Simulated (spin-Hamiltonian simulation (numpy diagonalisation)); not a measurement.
# Zero-field µSR signal of a muon near ¹H

Without an applied field, a muon's spin precesses in the fields of nearby nuclear moments. The curve is computed for a muon at rest with two ¹H nuclei on opposite sides at 0.95 and 1.01 Å, averaged over a powder.

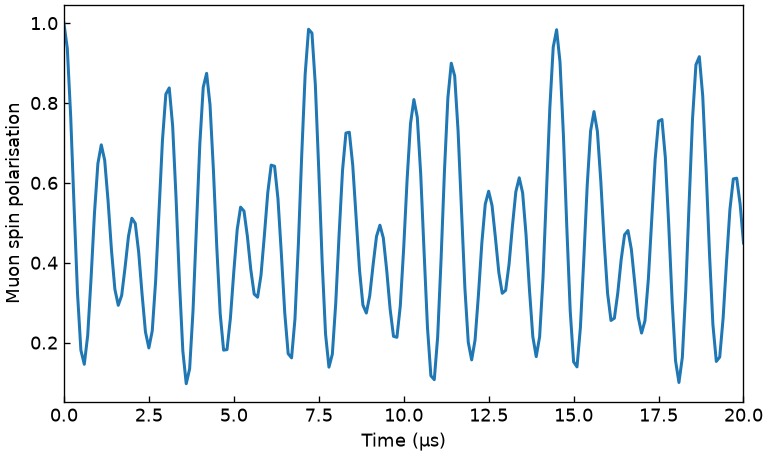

The polarisation first falls to 0.15 at 0.6 µs. Several frequencies overlap in the signal; the strongest parts are near 0.96 and 0.69 MHz. They scale with the dipolar frequency (μ₀/4π) h γ_μ γ_n / r³, 0.443 MHz for the nearest ¹H nucleus, and so with 1/r³: with all distances 1 % longer the oscillation would be about 3 % slower. For this arrangement of nuclei a share of 0.47 doesn't oscillate.
